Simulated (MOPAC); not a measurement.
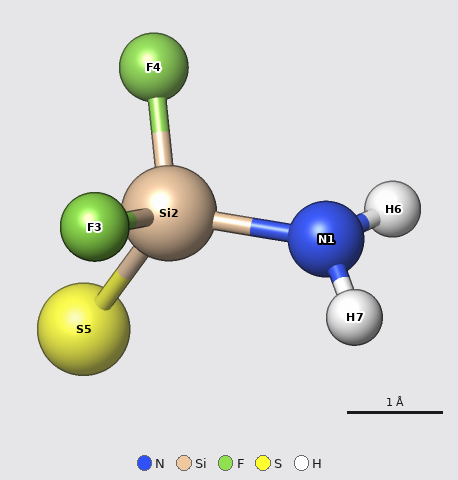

The input geometry (ball-and-stick view, seen at a tilt; atoms are numbered from 1 in the order of the input). Bond lengths as drawn: F–Si 1.59 Å, H–N 1.01 Å, N–Si 1.71 Å and S–Si 2.11 Å.

**SiNH$_{2}$SF$_{2}$ (charge +1): single-point calculation**

The run: single-point calculation of SiNH$_{2}$SF$_{2}$, charge +1. Method and program: AM1, closed shell, COSMO solvent ethanol (MOPAC 23.2.5).

The geometry is that of the parent species in another charge or spin state. The geometry comes from this level: GFN2-xTB.

### The input (mopac_ase.py)
```python
from ase.calculators.mopac import MOPAC
from ase.io import read

molecule = read("mol.xyz")
pm = MOPAC(label="job", method="AM1", task="1SCF GRADIENTS DISP MULLIK EPS=24.9 AUX(PRECISION=9) THREADS=1", charge=1)
molecule.calc = pm
energy = molecule.get_potential_energy()
print("energy / eV: %.6f" % energy)
homo, lumo = pm.get_homo_lumo_levels()
print(f"HOMO {homo:.3f} eV, LUMO {lumo:.3f} eV, gap {lumo - homo:.3f} eV")
```

### File mol.xyz
```
7

N     -0.610340     0.543110     0.741890
Si     0.333300    -0.411450    -0.309810
F      1.611480    -0.901320     0.502280
F     -0.488290    -1.741970    -0.605830
S      0.932410     0.489930    -2.121390
H     -1.580650     0.715390     0.542170
H     -0.197920     1.306310     1.250690
```

Run on 1 thread of AMD EPYC (Zen 3), 64 GiB of memory available, shared host.

Run as:
```bash
export ASE_MOPAC_COMMAND="mopac PREFIX.mop > /dev/null 2>&1"
python mopac_ase.py
```

### Log
```
energy / eV: 1.915624
HOMO -11.203 eV, LUMO -6.493 eV, gap 4.710 eV
```

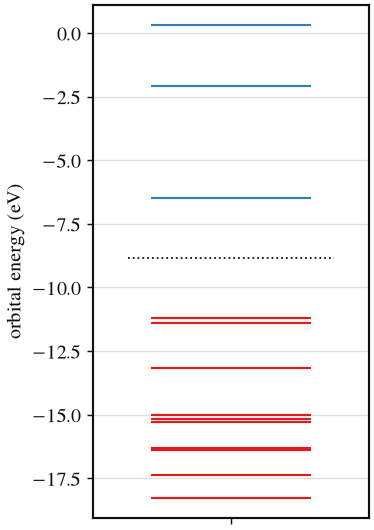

Orbital energies near the frontier; the dotted line parts filled from empty levels, and levels within 0.02 eV of each other stand side by side. Highest filled −11.20 eV, lowest empty −6.49 eV, 4.71 eV apart.

### Key numbers

- outcome: converged
- total energy: −54.287453 hartree
- dispersion energy: 0.000000 hartree
- heat of formation: 44.18 kcal/mol
- basis functions: 22
- largest force: 3.208 eV/Å
- HOMO: −11.20 eV
- LUMO: −6.49 eV
- wall time: 0.87 s
- peak memory: 0.11 GiB

### Notes

MOPAC's energies along a path are heats of formation.
